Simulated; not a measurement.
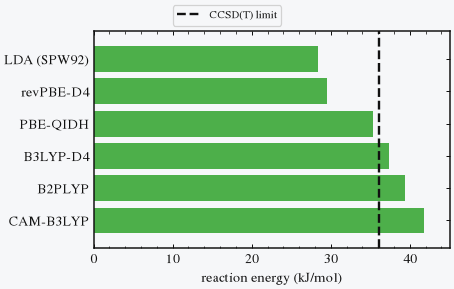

Electronic reaction energy of CH₆OSiZn (C[SiH2][O][ZnH]) + CH₇NSi (C[SiH2]N) → CH₇NSiZn (C[SiH2][NH][ZnH]) + CH₆OSi (C[SiH2]O) (SMILES in brackets) at several levels (functionals in def2-TZVPP unless a basis is named), isolated molecules at PBE0-D4 triple-zeta geometries, minima by their frequencies, no zero-point or thermal terms. The line is frozen-core CCSD(T) at the basis limit (MP2 extrapolated from triple and quadruple zeta, plus CCSD(T) less MP2 in a smaller set). Choice of cores on heavy atoms: Zn/Cu 3s3p. PBE-QIDH and B2PLYP hold a correlation term that converges slowly with the basis, so part of the distance to the limit is basis error. No dispersion term is added to PBE-QIDH, B2PLYP and CAM-B3LYP.

Question: What range do the values span, the line included?

Answer: From 28.4 kJ/mol (LDA (SPW92)) to 41.8 kJ/mol (CAM-B3LYP).

Question: Which level comes closest to the line (CCSD(T) limit), and which misses most?

Answer: Closest PBE-QIDH (35.4 kJ/mol), against 36.1 kJ/mol; farthest LDA (SPW92) (28.4 kJ/mol).

Known limits of this run: no scalar relativity up to krypton; one conformer of each flexible molecule.
